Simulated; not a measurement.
**Geometry relaxation of GeH$_{6}$SO$_{2}$ (part 1 of 2)**

System: GeH$_{6}$SO$_{2}$.
Method: RHF/def2-SVPD.

The input holds or restrains some coordinates. It belongs to a series of runs on one base structure; here: pulled along the bonds that form and break, towards end B. Figures and captions count atoms from 1; the log counts them from 0 in places.

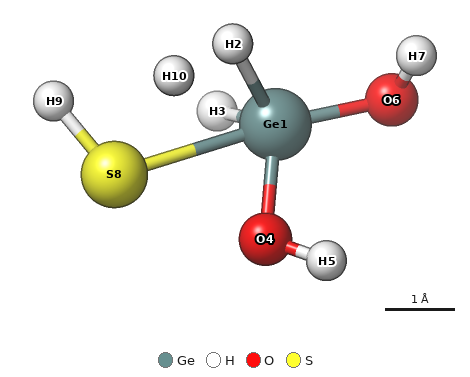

**Figure 1.** The structure as given in the input (ball-and-stick view, seen on its broad side; atoms are numbered from 1 in the order of the input). Sticks mark near contacts. Bond lengths as drawn: Ge–H 1.55 to 1.90 Å, Ge–O 1.77 Å, Ge–S 2.55 Å, H–O 1.01 Å and H–S 1.40 Å.

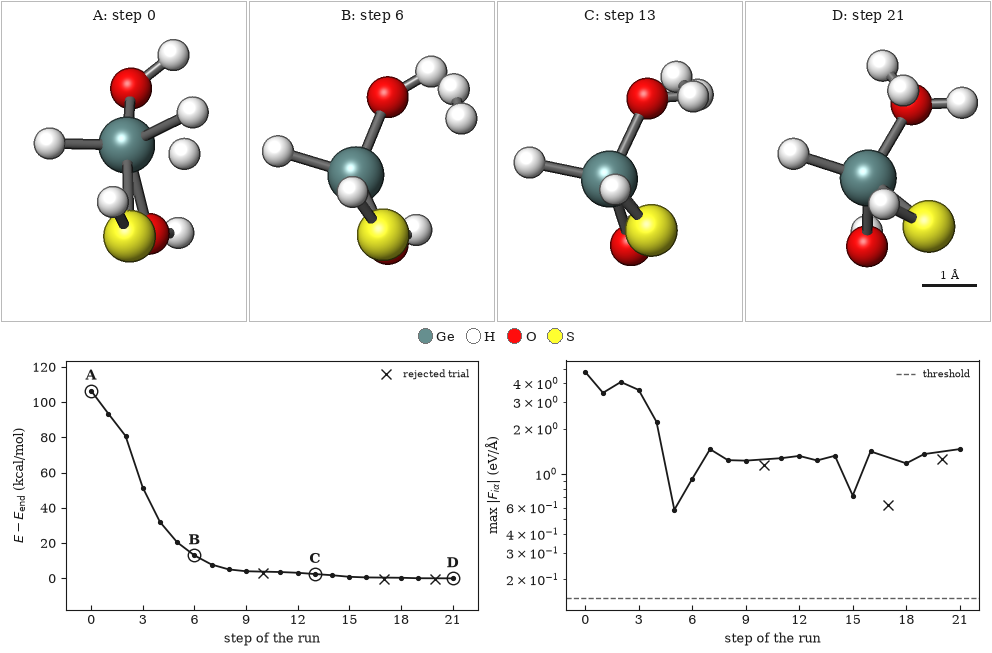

**Figure 2.** Frames of the restrained relaxation (ball-and-stick view, seen at an oblique angle) above the curves, on which the letters mark them (the first geometry is step 0 here and step 1 in the log).

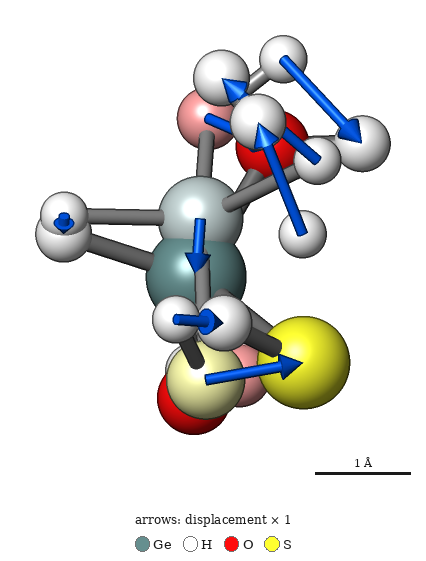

**Figure 3.** Start (faint) and end (solid) with the displacements as blue arrows, at true length (ball-and-stick view, seen at an oblique angle). The two geometries are laid on each other by the best rigid fit. After 21 geometry steps the energy has fallen by 106.5 kcal/mol. The largest force component goes from 4.8 to 1.5 eV/Å. The line search rejected the trial steps at points 10, 17, 20 (counted from 0) and went back. The largest move after the best rigid fit is that of H2, 1.42 Å. By element the largest moves are H 1.42 Å, S 1.06 Å, O 1.03 Å, Ge 0.62 Å. Among the contacts that change: Ge1–H2 1.900 → 2.760 Å, Ge1–S8 2.550 → 2.242 Å, H2–H10 0.978 → 0.711 Å, O4–H5 1.010 → 0.944 Å. New bonds form: H2–H10 (0.98 → 0.71 Å). Among the angles that change: O6–Ge1–S8 173.5° → 113.9°, O4–Ge1–S8 64.5° → 104.1°, H3–Ge1–S8 75.6° → 112.5°. (Atoms are counted from 1 in the order of the input.)

These pictures come from the run below.

### Input
```yaml
crystal:
  periodic: [false, false, false]
  atoms:
    - { symbol: Ge, position_ang: [0.0, 0.0, 0.0] }
    - { symbol: H, position_ang: [0.0, 0.0, 1.9] }
    - { symbol: H, position_ang: [1.4616, 0.0, -0.5162] }
    - { symbol: O, position_ang: [-0.8337, 1.4443, -0.5894] }
    - { symbol: H, position_ang: [-1.7915, 1.2136, -0.8118] }
    - { symbol: O, position_ang: [-0.8337, -1.4443, -0.5894] }
    - { symbol: H, position_ang: [-1.2883, -1.91, 0.183] }
    - { symbol: S, position_ang: [0.9559, 2.2231, 0.8041] }
    - { symbol: H, position_ang: [2.0524, 1.9848, 1.6413] }
    - { symbol: H, position_ang: [0.3858, 0.8973, 1.9513] }
basis:
  gaussian: { orbitals: def2-SVPD }
hamiltonian:
  xc: hf
relax:
  f_tol: 0.15
  max_steps: 25
  restrain:
    - { distance: [0, 7], at: 2.25, k: 30.0 }
    - { distance: [9, 1], at: 0.66, k: 30.0 }
    - { distance: [0, 1], at: 2.75, k: 30.0 }
    - { distance: [9, 7], at: 2.6, k: 30.0 }
```

Launched with:
```bash
dft run input.yaml --threads 4 --pin off --max-ram 5120MiB --backend cpu --events-out ev --progress --plain --runs-dir out
```

### Log
```
The last accepted step is kept in [file] (removed where the run ends without a failure and the disk answers)
Engine: dft, aarch64-unknown-linux-gnu
Functional definition: HF
  exchange = exact_x
  correlation = 0
1602 factors; integrals over basis functions are off by at most 4.3e-4 eV
mean field evaluation 1: about -71437.8540 eV, gradient 5.0e1 eV
mean field evaluation 2: about -71437.8954 eV, gradient 5.0e1 eV
mean field evaluation 4: about -71443.2350 eV, gradient 3.6e0 eV
mean field evaluation 8: about -71443.2932 eV, gradient 1.6e-1 eV
mean field -71443.29343613 eV, -2625.4926077743 hartree, gradient 1.4e-5 eV, S^2 0.000000; 0 other end points of the search recorded, 0 dependent functions left out
the calculation of the forces begins
reference -71443.29343613 eV, -2625.4926077743 hartree; 35, 35 occupied and 124, 124 virtual orbitals, 1602 factors
relax step   1: F+E_penalty+E_count = -71443.29343613 eV  Δ(F+E_penalty+E_count) = +0.000e0 eV  max|allowed force component| = 4.770e0 eV/Å  E_restraint = 22.28733835 eV  max|allowed force component, restraints' pulls added| = 2.506e1 eV/Å  Δτ_max = 0.0000 Å  (40 SCF iters, accepted)
  distance Ge 0 - S 7 = 2.5500 Å
  distance H 9 - H 1 = 0.9781 Å
  distance Ge 0 - H 1 = 1.9000 Å
  distance H 9 - S 7 = 1.8436 Å
these checks for a lower state are left out or cut short: starts, cluster_reference, orbital_swaps, neighbouring_geometries, increment
1602 factors; integrals over basis functions are off by at most 3.5e-4 eV
mean field evaluation 16: about -71443.8563 eV, gradient 5.5e-1 eV
mean field -71443.85735974 eV, -2625.5133315847 hartree, gradient 2.5e-5 eV, S^2 0.000000; 0 other end points of the search recorded, 0 dependent functions left out
[... from here on the field's lines of each further geometry are left out, up to the last ...]
relax step   2: F+E_penalty+E_count = -71443.85735974 eV  Δ(F+E_penalty+E_count) = -5.639e-1 eV  max|allowed force component| = 3.461e0 eV/Å  E_restraint = 8.67937369 eV  max|allowed force component, restraints' pulls added| = 1.541e1 eV/Å  Δτ_max = 0.1948 Å  (42 SCF iters, accepted)
relax step   3: F+E_penalty+E_count = -71444.40632318 eV  Δ(F+E_penalty+E_count) = -5.490e-1 eV  max|allowed force component| = 4.082e0 eV/Å  E_restraint = 1.77069912 eV  max|allowed force component, restraints' pulls added| = 7.463e0 eV/Å  Δτ_max = 0.1946 Å  (40 SCF iters, accepted)
relax step   4: F+E_penalty+E_count = -71445.67689979 eV  Δ(F+E_penalty+E_count) = -1.271e0 eV  max|allowed force component| = 3.618e0 eV/Å  E_restraint = 0.07629654 eV  max|allowed force component, restraints' pulls added| = 3.396e0 eV/Å  Δτ_max = 0.1963 Å  (42 SCF iters, accepted)
relax step   5: F+E_penalty+E_count = -71446.52414478 eV  Δ(F+E_penalty+E_count) = -8.472e-1 eV  max|allowed force component| = 2.222e0 eV/Å  E_restraint = 0.05413916 eV  max|allowed force component, restraints' pulls added| = 1.408e0 eV/Å  Δτ_max = 0.1943 Å  (39 SCF iters, accepted)
relax step   6: F+E_penalty+E_count = -71447.02522543 eV  Δ(F+E_penalty+E_count) = -5.011e-1 eV  max|allowed force component| = 5.796e-1 eV/Å  E_restraint = 0.13258920 eV  max|allowed force component, restraints' pulls added| = 2.677e0 eV/Å  Δτ_max = 0.1956 Å  (33 SCF iters, accepted)
relax step   7: F+E_penalty+E_count = -71447.34786158 eV  Δ(F+E_penalty+E_count) = -3.226e-1 eV  max|allowed force component| = 9.293e-1 eV/Å  E_restraint = 0.07320371 eV  max|allowed force component, restraints' pulls added| = 1.081e0 eV/Å  Δτ_max = 0.1951 Å  (32 SCF iters, accepted)
relax step   8: F+E_penalty+E_count = -71447.57404540 eV  Δ(F+E_penalty+E_count) = -2.262e-1 eV  max|allowed force component| = 1.463e0 eV/Å  E_restraint = 0.04560214 eV  max|allowed force component, restraints' pulls added| = 5.499e-1 eV/Å  Δτ_max = 0.1948 Å  (31 SCF iters, accepted)
relax step   9: F+E_penalty+E_count = -71447.69366627 eV  Δ(F+E_penalty+E_count) = -1.196e-1 eV  max|allowed force component| = 1.237e0 eV/Å  E_restraint = 0.04953268 eV  max|allowed force component, restraints' pulls added| = 3.928e-1 eV/Å  Δτ_max = 0.2000 Å  (33 SCF iters, accepted)
relax step  10: F+E_penalty+E_count = -71447.73861027 eV  Δ(F+E_penalty+E_count) = -4.494e-2 eV  max|allowed force component| = 1.228e0 eV/Å  E_restraint = 0.05639546 eV  max|allowed force component, restraints' pulls added| = 2.731e-1 eV/Å  Δτ_max = 0.1998 Å  (33 SCF iters, accepted)
relax step  11: F+E_penalty+E_count = -71447.77918408 eV  Δ(F+E_penalty+E_count) = -4.057e-2 eV  max|allowed force component| = 1.153e0 eV/Å  E_restraint = 0.09901304 eV  max|allowed force component, restraints' pulls added| = 9.990e-1 eV/Å  Δτ_max = 0.1929 Å  (33 SCF iters, rejected (line search))
relax step  12: F+E_penalty+E_count = -71447.75823226 eV  Δ(F+E_penalty+E_count) = -1.962e-2 eV  max|allowed force component| = 1.275e0 eV/Å  E_restraint = 0.05400115 eV  max|allowed force component, restraints' pulls added| = 2.219e-1 eV/Å  Δτ_max = 0.0962 Å  (33 SCF iters, accepted)
relax step  13: F+E_penalty+E_count = -71447.77641157 eV  Δ(F+E_penalty+E_count) = -1.818e-2 eV  max|allowed force component| = 1.320e0 eV/Å  E_restraint = 0.05410351 eV  max|allowed force component, restraints' pulls added| = 2.093e-1 eV/Å  Δτ_max = 0.0979 Å  (33 SCF iters, accepted)
relax step  14: F+E_penalty+E_count = -71447.80726158 eV  Δ(F+E_penalty+E_count) = -3.085e-2 eV  max|allowed force component| = 1.232e0 eV/Å  E_restraint = 0.06648372 eV  max|allowed force component, restraints' pulls added| = 4.480e-1 eV/Å  Δτ_max = 0.1463 Å  (32 SCF iters, accepted)
relax step  15: F+E_penalty+E_count = -71447.83643710 eV  Δ(F+E_penalty+E_count) = -2.918e-2 eV  max|allowed force component| = 1.323e0 eV/Å  E_restraint = 0.05645994 eV  max|allowed force component, restraints' pulls added| = 2.764e-1 eV/Å  Δτ_max = 0.2000 Å  (32 SCF iters, accepted)
relax step  16: F+E_penalty+E_count = -71447.87567707 eV  Δ(F+E_penalty+E_count) = -3.924e-2 eV  max|allowed force component| = 7.201e-1 eV/Å  E_restraint = 0.08807777 eV  max|allowed force component, restraints' pulls added| = 1.286e0 eV/Å  Δτ_max = 0.1977 Å  (32 SCF iters, accepted)
relax step  17: F+E_penalty+E_count = -71447.89087539 eV  Δ(F+E_penalty+E_count) = -1.520e-2 eV  max|allowed force component| = 1.414e0 eV/Å  E_restraint = 0.04841036 eV  max|allowed force component, restraints' pulls added| = 1.402e-1 eV/Å  Δτ_max = 0.1999 Å  (33 SCF iters, accepted)
relax step  18: F+E_penalty+E_count = -71447.93920115 eV  Δ(F+E_penalty+E_count) = -4.833e-2 eV  max|allowed force component| = 6.273e-1 eV/Å  E_restraint = 0.10754309 eV  max|allowed force component, restraints' pulls added| = 1.648e0 eV/Å  Δτ_max = 0.1969 Å  (32 SCF iters, rejected (line search))
relax step  19: F+E_penalty+E_count = -71447.89902950 eV  Δ(F+E_penalty+E_count) = -8.154e-3 eV  max|allowed force component| = 1.178e0 eV/Å  E_restraint = 0.05172608 eV  max|allowed force component, restraints' pulls added| = 9.176e-1 eV/Å  Δτ_max = 0.0965 Å  (33 SCF iters, accepted)
relax step  20: F+E_penalty+E_count = -71447.91056294 eV  Δ(F+E_penalty+E_count) = -1.153e-2 eV  max|allowed force component| = 1.357e0 eV/Å  E_restraint = 0.04655482 eV  max|allowed force component, restraints' pulls added| = 3.937e-1 eV/Å  Δτ_max = 0.0992 Å  (32 SCF iters, accepted)
relax step  21: F+E_penalty+E_count = -71447.92421139 eV  Δ(F+E_penalty+E_count) = -1.365e-2 eV  max|allowed force component| = 1.267e0 eV/Å  E_restraint = 0.06088718 eV  max|allowed force component, restraints' pulls added| = 5.325e-1 eV/Å  Δτ_max = 0.1443 Å  (32 SCF iters, rejected (line search))
the calculation of the forces begins
reference -71447.91333696 eV, -2625.6623859984 hartree; 35, 35 occupied and 124, 124 virtual orbitals, 1602 factors
relax step  22: F+E_penalty+E_count = -71447.91333696 eV  Δ(F+E_penalty+E_count) = -2.774e-3 eV  max|allowed force component| = 1.465e0 eV/Å  E_restraint = 0.04401873 eV  max|allowed force component, restraints' pulls added| = 8.963e-2 eV/Å  Δτ_max = 0.0719 Å  (33 SCF iters, accepted)
  distance Ge 0 - S 7 = 2.2419 Å
  distance H 9 - H 1 = 0.7108 Å
  distance Ge 0 - H 1 = 2.7597 Å
  distance H 9 - S 7 = 2.6138 Å
1602 factors; integrals over basis functions are off by at most 3.3e-4 eV
mean field -71447.91333696 eV, -2625.6623859984 hartree, gradient 1.7e-5 eV, S^2 0.000000; 1 other end points of the search recorded, 0 dependent functions left out
the calculation of the forces begins
reference -71447.91333696 eV, -2625.6623859984 hartree; 35, 35 occupied and 124, 124 virtual orbitals, 1602 factors
Total energy: -71447.91333696 eV, -2625.6623859984 hartree
Atom 0 at    -0.002450     0.531003    -0.212908 Å, force    -0.114046     0.335011    -0.098745 eV/Å
Atom 1 at     1.032691    -0.761046     1.995088 Å, force     0.210005    -1.464926    -0.380124 eV/Å
Atom 2 at     1.301061    -0.126232    -0.629846 Å, force     0.004155    -0.000919     0.004036 eV/Å
Atom 3 at    -0.825177     1.311086    -1.556980 Å, force     0.024016    -0.017711     0.020880 eV/Å
Atom 4 at    -1.424220     0.772332    -2.049024 Å, force    -0.000551     0.001863    -0.006718 eV/Å
Atom 5 at    -1.075384    -0.742064     0.350359 Å, force    -0.010990     0.003991     0.003750 eV/Å
Atom 6 at    -1.769327    -0.519084     0.949289 Å, force     0.005432     0.003886    -0.000292 eV/Å
Atom 7 at     0.304524     2.183348     1.270894 Å, force    -0.139271     0.208623    -0.334988 eV/Å
Atom 8 at     1.571944     1.878485     1.558198 Å, force    -0.014749     0.007877     0.000971 eV/Å
Atom 9 at     0.994837    -0.119028     2.297830 Å, force     0.035999     0.922305     0.791229 eV/Å
Dipole moment:     0.045123    -0.256216     0.077827 e Å
```

### Trajectory as extended XYZ (Å, eV, eV/Å), 22 frames, from step=1 to step=22
```
10
Properties=species:S:1:pos:R:3:forces:R:3 step=1 energy=-71443.29344
Ge    0.0000    0.0000    0.0000    2.2066   1.0413  -0.5508
H     0.0000    0.0000    1.9000   -0.4899  -1.0408  -0.9401
H     1.4616    0.0000   -0.5162   -0.8176  -1.0926   0.2866
O    -0.8337    1.4443   -0.5894   -4.7696  -2.5655  -0.9430
H    -1.7915    1.2136   -0.8118    2.7338   1.0192   0.3390
O    -0.8337   -1.4443   -0.5894   -1.7116  -1.0846   3.5096
H    -1.2883   -1.9100    0.1830    1.1560   1.0263  -2.6665
S     0.9559    2.2231    0.8041    2.4221   0.9332   4.0200
H     2.0524    1.9848    1.6413   -0.6172   0.5287  -1.0516
H     0.3858    0.8973    1.9513   -0.1125   1.2347  -2.0032
10
Properties=species:S:1:pos:R:3:forces:R:3 step=2 energy=-71443.85736
Ge    0.0575    0.0719   -0.1475    1.0954   1.7989  -0.6507
H     0.0062    0.0159    2.0940   -0.0943  -0.2691   0.4979
H     1.4717   -0.0129   -0.5240    0.7095  -1.3581  -0.6199
O    -0.8766    1.4502   -0.6095   -3.4607  -1.7443  -1.2910
H    -1.7890    1.2161   -0.8142    0.7336   0.6120  -0.2279
O    -0.8387   -1.4376   -0.5675   -0.2991   0.5643   2.8488
H    -1.2800   -1.9001    0.1721    0.5876   0.5885  -1.4613
S     1.0031    2.2626    0.7085    2.2738   0.4740   2.2005
H     2.0417    1.9936    1.6231   -0.9123   0.3059  -1.1477
H     0.3127    0.7491    2.0378   -0.6335  -0.9720  -0.1486
10
Properties=species:S:1:pos:R:3:forces:R:3 step=3 energy=-71444.40632
Ge    0.1182    0.1880   -0.2681    0.1833  -0.2912   0.7717
H    -0.0054    0.0035    2.2564   -1.7002  -4.0822   1.0462
H     1.5033   -0.0377   -0.5487    1.4965  -1.4953  -1.2824
O    -0.9297    1.4533   -0.6452   -1.8856   0.1792  -1.4397
H    -1.8061    1.2156   -0.8261   -1.3148  -0.1004  -0.6711
O    -0.8206   -1.3987   -0.5219    0.7246   1.6875   1.4258
H    -1.2732   -1.8893    0.1636    0.3337   0.5150  -0.4545
S     1.0510    2.2658    0.6016    1.8905   0.0342   2.3892
H     2.0215    1.9954    1.5994   -1.0175   0.2236  -1.4746
H     0.2495    0.6130    2.1617    1.2895   3.3297  -0.3107
10
Properties=species:S:1:pos:R:3:forces:R:3 step=4 energy=-71445.67690
Ge    0.1775    0.3079   -0.2649    0.3369  -0.3594  -0.2236
H    -0.0401   -0.0792    2.4311   -1.3763  -3.6181   1.0325
H     1.5587   -0.1318   -0.6770   -0.1158  -0.6895  -0.8561
O    -1.0155    1.4573   -0.7725   -0.3801  -0.0382  -0.7363
H    -1.8976    1.1708   -0.8872   -0.4941  -0.3249  -0.4083
O    -0.7520   -1.2739   -0.4580    0.5136   1.0847   1.1664
H    -1.2346   -1.8059    0.1677    0.3253   0.5852  -0.2083
S     1.0903    2.2485    0.5980    0.3321   0.4512   1.3668
H     2.0287    1.9813    1.5452   -0.2689  -0.2768  -0.6532
H     0.1932    0.5338    2.2905    1.1272   3.1859  -0.4799
```

Cost: the run behind this (10 atoms in its input) took 43 s on 4 threads of Arm Neoverse V2, with a peak memory of 0.47 GiB. The host was shared, and the program was a development build.
